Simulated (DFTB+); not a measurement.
## Geometry relaxation, with input and output: CH3NZn (part 1 of 3)

The run: geometry relaxation of CH3NZn, SMILES [CH2]1[NH][Zn]1. Method and program: DFTB2, R-SCC (DFTB+ 25.1).

The geometry: force field.

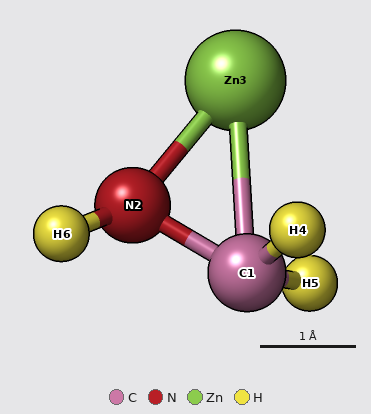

**Figure 1.** The input geometry (ball-and-stick view, seen at a tilt; atoms are numbered from 1 in the order of the input). Sticks mark near contacts.

**Input file (dftb_in.hsd)**
```
Geometry = GenFormat {
  6 C
  C N Zn H
     1  1     -0.418900      0.106700     -0.545500
     2  2      0.114700      0.435400      0.738600
     3  3      1.480000     -0.698200      0.323400
     4  4     -0.768900     -0.882000     -0.577100
     5  4      0.304300      0.270700     -1.363900
     6  4     -0.669100      0.703400      1.378100
}

Driver = GeometryOptimisation {
  Optimiser = Rational {}
  MaxSteps = 100
  Convergence {
    GradElem = 0.001
  }
  AppendGeometries = Yes
}

Hamiltonian = DFTB {
  SCC = Yes
  SlaterKosterFiles = Type2FileNames {
    Prefix = "slakos/"
    Separator = ""
    Suffix = ".spl"
    LowerCaseTypeName = Yes
  }
  MaxAngularMomentum {
    C = "p"
    N = "p"
    Zn = "d"
    H = "s"
  }
}

Analysis {
  PrintForces = Yes
}

Options {
  WriteResultsTag = Yes
}

ParserOptions {
  ParserVersion = 14
}
```

Hardware: 1 thread of Intel Xeon (Granite Rapids), 160 GiB of memory available, shared host.

Launched with:
```bash
dftb+ > run.log
```

**Log**
```
|  DFTB+ development version (commit: a23bfb2)

Reading input file 'dftb_in.hsd'
Parser version: 14

--------------------------------------------------------------------------------
Reading SK-files:
./slakos/cc.spl
./slakos/cn.spl
./slakos/czn.spl
./slakos/ch.spl
./slakos/nn.spl
./slakos/nzn.spl
./slakos/nh.spl
./slakos/znzn.spl
./slakos/znh.spl
./slakos/hh.spl
Done.

Processed input in HSD format written to 'dftb_pin.hsd'

Starting initialization...
--------------------------------------------------------------------------------
OpenMP threads:              1
Chosen random seed:          486138279
Current stacksize:           unlimited
Mode:                        Geometry optimisation relaxation
Self consistent charges:     Yes
SCC-tolerance:                 0.100000E-04
Max. scc iterations:                    100
Shell resolved Hubbard:      No
Spin polarisation:           No
Nr. of up electrons:            12.000000
Nr. of down electrons:          12.000000
Periodic boundaries:         No
Electronic solver:           Relatively robust
Mixer:                       Broyden mixer
Mixing parameter:                  0.200000
Nr. of chrg. vec. in memory:            100
Max. SCC-cycles:                        100
Max. nr. of geometry steps:             100
Electronic temperature:              0.100000E-07 H      0.272114E-06 eV
Initial charges:             Set automatically (system chrg:   0.000E+00)
Included shells:             C:  s, p
                             N:  s, p
                            Zn:  s, p, d
                             H:  s
Extra options:
                             Mulliken analysis
                             Force calculation
Force type                   original

--------------------------------------------------------------------------------

***  Geometry step: 0

 iSCC Total electronic   Diff electronic      SCC error
    1   -0.94168624E+01    0.00000000E+00    0.12226339E+01
    2   -0.95088819E+01   -0.94168624E+01    0.76674456E+00
    3   -0.95464166E+01   -0.92019437E-01    0.50139071E+00
    4   -0.94803406E+01   -0.37534685E-01    0.87368433E+00
    5   -0.95146743E+01    0.66075986E-01    0.80289999E+00
    6   -0.95293988E+01   -0.34333732E-01    0.65127857E+00
    7   -0.95373499E+01   -0.14724542E-01    0.57180092E+00
    8   -0.95419956E+01   -0.79510124E-02    0.51545794E+00
    9   -0.95117589E+01   -0.46457742E-02    0.71276292E+00
   10   -0.95319214E+01    0.30236731E-01    0.60416250E+00
   11   -0.95659036E+01   -0.20162509E-01    0.13819156E+00
   12   -0.95427801E+01   -0.33982236E-01    0.46394160E+00
   13   -0.95397030E+01    0.23123551E-01    0.49576801E+00
   14   -0.95661308E+01    0.30771437E-02    0.11653513E+00
   15   -0.95670895E+01   -0.26427855E-01    0.72271079E-01
   16   -0.95558506E+01   -0.95871787E-03    0.31729367E+00
   17   -0.95493402E+01    0.11238880E-01    0.38835225E+00
   18   -0.95665489E+01    0.65104543E-02    0.93410088E-01
   19   -0.95674420E+01   -0.17208732E-01    0.34149079E-01
   20   -0.95666871E+01   -0.89308100E-03    0.84665275E-01
   21   -0.95662127E+01    0.75494323E-03    0.10691383E+00
   22   -0.95664515E+01    0.47438780E-03    0.96094515E-01
   23   -0.95655853E+01   -0.23886992E-03    0.12861610E+00
   24   -0.95663851E+01    0.86625597E-03    0.98787961E-01
   25   -0.95662441E+01   -0.79981363E-03    0.10554820E+00
   26   -0.95665346E+01    0.14101174E-03    0.92675274E-01
   27   -0.95666643E+01   -0.29053497E-03    0.87298531E-01
   28   -0.95668771E+01   -0.12963332E-03    0.75811583E-01
   29   -0.95670867E+01   -0.21281105E-03    0.63801210E-01
   30   -0.95672148E+01   -0.20967780E-03    0.54243573E-01
   31   -0.95673644E+01   -0.12804026E-03    0.41559832E-01
   32   -0.95674366E+01   -0.14961067E-03    0.33168136E-01
   33   -0.95675029E+01   -0.72163523E-04    0.23606629E-01
   34   -0.95675342E+01   -0.66372951E-04    0.17013114E-01
   35   -0.95675529E+01   -0.31262104E-04    0.11642354E-01
   36   -0.95675626E+01   -0.18744386E-04    0.72963394E-02
   37   -0.95675661E+01   -0.97006754E-05    0.50056551E-02
   38   -0.95675683E+01   -0.34270633E-05    0.25051849E-02
   39   -0.95675688E+01   -0.22252438E-05    0.14921114E-02
   40   -0.95675690E+01   -0.49153843E-06    0.11409292E-03
   41   -0.95675690E+01   -0.26275939E-06    0.24177934E-03
   42   -0.95675690E+01    0.52078821E-08    0.80016379E-04
   43   -0.95675691E+01   -0.61078556E-08    0.16639944E-04
   44   -0.95675691E+01   -0.72634876E-09    0.22750434E-05

Total Energy:                       -9.3887938723 H         -255.4821 eV
Extrapolated to 0K:                 -9.3887938723 H         -255.4821 eV
Total Mermin free energy:           -9.3887938723 H         -255.4821 eV
Force related energy:               -9.3887938723 H         -255.4821 eV

total energy  -9.3887939E+00 H       energy change -9.3887939E+00 H
gradient norm  1.5874173E-01 H/a0    max. gradient  8.9749765E-02 H/a0
step length    0.0000000E+00 a0      max. step      0.0000000E+00 a0

--------------------------------------------------------------------------------

***  Geometry step: 1

 iSCC Total electronic   Diff electronic      SCC error
    1   -0.95820326E+01    0.00000000E+00    0.41378805E+00
    2   -0.95980644E+01   -0.14463572E-01    0.12913685E+00
    3   -0.95995561E+01   -0.16031792E-01    0.82263935E-01
    4   -0.95994602E+01   -0.14916404E-02    0.87862428E-01
    5   -0.96000912E+01    0.95858517E-04    0.37789309E-01
    6   -0.96001473E+01   -0.63096748E-03    0.28987504E-01
    7   -0.96002308E+01   -0.56171461E-04    0.44117456E-02
    8   -0.96002324E+01   -0.83495820E-04    0.20352569E-02
    9   -0.96002328E+01   -0.16081548E-05    0.69731649E-03
   10   -0.96002328E+01   -0.35324155E-06    0.45046728E-04
   11   -0.96002328E+01   -0.50952103E-07    0.36589072E-04
   12   -0.96002328E+01   -0.66140871E-10    0.40229831E-06

Total Energy:                       -9.4082971176 H         -256.0128 eV
Extrapolated to 0K:                 -9.4082971176 H         -256.0128 eV
Total Mermin free energy:           -9.4082971176 H         -256.0128 eV
Force related energy:               -9.4082971176 H         -256.0128 eV

total energy  -9.4082971E+00 H       energy change -1.9503245E-02 H
gradient norm  1.0723597E-01 H/a0    max. gradient  5.7150360E-02 H/a0
step length    1.5493134E-01 a0      max. step      8.7595436E-02 a0

--------------------------------------------------------------------------------

***  Geometry step: 2

 iSCC Total electronic   Diff electronic      SCC error
    1   -0.96625407E+01    0.00000000E+00    0.27826492E+00
    2   -0.96663361E+01   -0.62307897E-01    0.13546469E+00
    3   -0.96677933E+01   -0.37953416E-02    0.33171656E-01
    4   -0.96678534E+01   -0.14572356E-02    0.21121097E-01
    5   -0.96678925E+01   -0.60042572E-04    0.48293127E-02
    6   -0.96678943E+01   -0.39132323E-04    0.22232060E-02
    7   -0.96678949E+01   -0.18424930E-05    0.29687521E-03
    8   -0.96678949E+01   -0.51815223E-06    0.39948114E-04
    9   -0.96678949E+01   -0.73475217E-08    0.68877704E-05

Total Energy:                       -9.4280227396 H         -256.5496 eV
Extrapolated to 0K:                 -9.4280227396 H         -256.5496 eV
Total Mermin free energy:           -9.4280227396 H         -256.5496 eV
Force related energy:               -9.4280227396 H         -256.5496 eV

total energy  -9.4280227E+00 H       energy change -1.9725622E-02 H
gradient norm  1.5062382E-01 H/a0    max. gradient  8.1673751E-02 H/a0
step length    3.0822729E-01 a0      max. step      1.5499802E-01 a0

--------------------------------------------------------------------------------

***  Geometry step: 3

 iSCC Total electronic   Diff electronic      SCC error
    1   -0.96778122E+01    0.00000000E+00    0.75965662E-01
    2   -0.96781158E+01   -0.99173083E-02    0.34481621E-01
    3   -0.96782066E+01   -0.30367173E-03    0.52497988E-02
    4   -0.96782075E+01   -0.90740374E-04    0.14198512E-02
    5   -0.96782076E+01   -0.87555455E-06    0.61216606E-03
    6   -0.96782077E+01   -0.19269835E-06    0.82696932E-04
    7   -0.96782077E+01   -0.22186175E-07    0.73946854E-04
    8   -0.96782077E+01    0.48808957E-10    0.62728046E-06

Total Energy:                       -9.4462648048 H         -257.0459 eV
Extrapolated to 0K:                 -9.4462648048 H         -257.0459 eV
Total Mermin free energy:           -9.4462648048 H         -257.0459 eV
Force related energy:               -9.4462648048 H         -257.0459 eV

total energy  -9.4462648E+00 H       energy change -1.8242065E-02 H
gradient norm  1.0234936E-01 H/a0    max. gradient  4.7360389E-02 H/a0
step length    2.4837102E-01 a0      max. step      1.3176286E-01 a0

--------------------------------------------------------------------------------

***  Geometry step: 4

 iSCC Total electronic   Diff electronic      SCC error
    1   -0.96770517E+01    0.00000000E+00    0.93953742E-01
    2   -0.96775730E+01    0.11560187E-02    0.48971411E-01
    3   -0.96777764E+01   -0.52132460E-03    0.54391910E-02
    4   -0.96777786E+01   -0.20339412E-03    0.82026223E-03
    5   -0.96777787E+01   -0.22677927E-05    0.41476813E-03
    6   -0.96777787E+01   -0.83342796E-07    0.29332878E-04
    7   -0.96777787E+01   -0.82348741E-08    0.10550147E-04
    8   -0.96777787E+01   -0.69830364E-10    0.91527319E-06

Total Energy:                       -9.4726944362 H         -257.7651 eV
Extrapolated to 0K:                 -9.4726944362 H         -257.7651 eV
Total Mermin free energy:           -9.4726944362 H         -257.7651 eV
Force related energy:               -9.4726944362 H         -257.7651 eV

total energy  -9.4726944E+00 H       energy change -2.6429631E-02 H
gradient norm  6.5087765E-02 H/a0    max. gradient  2.9466353E-02 H/a0
step length    5.6718700E-01 a0      max. step      2.9948113E-01 a0

--------------------------------------------------------------------------------

***  Geometry step: 5

 iSCC Total electronic   Diff electronic      SCC error
    1   -0.96670123E+01    0.00000000E+00    0.61666590E-01
    2   -0.96671741E+01    0.10766448E-01    0.33287483E-01
    3   -0.96672393E+01   -0.16176910E-03    0.10749575E-01
    4   -0.96672419E+01   -0.65265680E-04    0.13147322E-02
    5   -0.96672419E+01   -0.26072053E-05    0.79829240E-03
    6   -0.96672420E+01   -0.23986590E-07    0.16669500E-04
    7   -0.96672420E+01   -0.21684782E-07    0.22417647E-05

Total Energy:                       -9.4824576182 H         -258.0308 eV
Extrapolated to 0K:                 -9.4824576182 H         -258.0308 eV
Total Mermin free energy:           -9.4824576182 H         -258.0308 eV
Force related energy:               -9.4824576182 H         -258.0308 eV

total energy  -9.4824576E+00 H       energy change -9.7631821E-03 H
gradient norm  7.8705900E-02 H/a0    max. gradient  3.5411502E-02 H/a0
step length    4.3099212E-01 a0      max. step      2.3782209E-01 a0

--------------------------------------------------------------------------------

***  Geometry step: 6

 iSCC Total electronic   Diff electronic      SCC error
    1   -0.96779732E+01    0.00000000E+00    0.30809531E-01
    2   -0.96779939E+01   -0.10731258E-01    0.18868527E-01
    3   -0.96780050E+01   -0.20675909E-04    0.48521997E-02
    4   -0.96780060E+01   -0.11049168E-04    0.95186718E-03
    5   -0.96780060E+01   -0.10189400E-05    0.32192570E-03
    6   -0.96780060E+01   -0.20211850E-07    0.43209027E-04
    7   -0.96780060E+01   -0.32667096E-08    0.24661509E-05

Total Energy:                       -9.4884163724 H         -258.1929 eV
Extrapolated to 0K:                 -9.4884163724 H         -258.1929 eV
Total Mermin free energy:           -9.4884163724 H         -258.1929 eV
Force related energy:               -9.4884163724 H         -258.1929 eV

total energy  -9.4884164E+00 H       energy change -5.9587542E-03 H
gradient norm  6.0445493E-02 H/a0    max. gradient  2.9508892E-02 H/a0
step length    1.9066040E-01 a0      max. step      1.1070007E-01 a0

--------------------------------------------------------------------------------

***  Geometry step: 7

 iSCC Total electronic   Diff electronic      SCC error
    1   -0.97078373E+01    0.00000000E+00    0.25794479E-01
    2   -0.97078473E+01   -0.29831348E-01    0.17615773E-01
    3   -0.97078570E+01   -0.99902234E-05    0.31104113E-02
    4   -0.97078576E+01   -0.96673589E-05    0.92947770E-03
    5   -0.97078576E+01   -0.55425249E-06    0.33632988E-03
    6   -0.97078576E+01   -0.24659904E-07    0.52980072E-04
    7   -0.97078576E+01   -0.46973732E-08    0.22490047E-05

Total Energy:                       -9.4935115796 H         -258.3316 eV
Extrapolated to 0K:                 -9.4935115796 H         -258.3316 eV
Total Mermin free energy:           -9.4935115796 H         -258.3316 eV
Force related energy:               -9.4935115796 H         -258.3316 eV
```

Cost: the DFTB+ run behind this (6 atoms in its input) took 0.14 s of wall time on one thread of Intel Xeon 6975P-C (Granite Rapids). The machine was shared, so the time is rough.
